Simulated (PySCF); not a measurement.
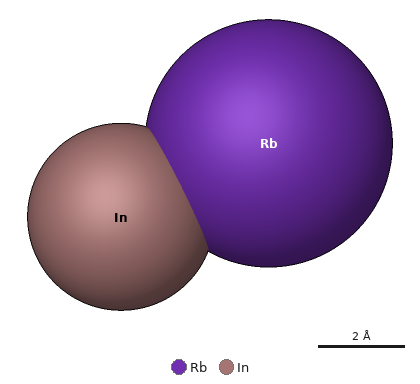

A diatomic species, drawn at its PBE0/3-21G (UKS) bond length. The species is neutral and a spin triplet. Singly occupied orbitals: π↑ σ↑. Program: PySCF 2.14.0; non-relativistic.

Give the equilibrium distance, the harmonic wavenumber and the dissociation energy to ground-configuration atoms with B3LYP/3-21G (UKS); BP86/3-21G (UKS); CCSD(T)/3-21G (UHF); CCSD/3-21G (UHF); PBE/3-21G (UKS); PBE0/3-21G (UKS); SCS-MP2/3-21G (UHF); r2SCAN/3-21G (UKS); r2SCANh/3-21G (UKS).

The species is InRb.

```tsv
level	r_e (Å)	ω_e (cm⁻¹)	D_e (eV)
B3LYP/3-21G (UKS)	3.897	61	0.39
BP86/3-21G (UKS)	3.863	63	0.51
CCSD(T)/3-21G (UHF)	4.092	54	0.24
CCSD/3-21G (UHF)	4.099	53	0.23
PBE/3-21G (UKS)	3.861	64	0.53
PBE0/3-21G (UKS)	3.844	66	0.49
SCS-MP2/3-21G (UHF)	4.124	47	0.17
r2SCAN/3-21G (UKS)	3.850	67	0.56
r2SCANh/3-21G (UKS)	3.842	68	0.55
```
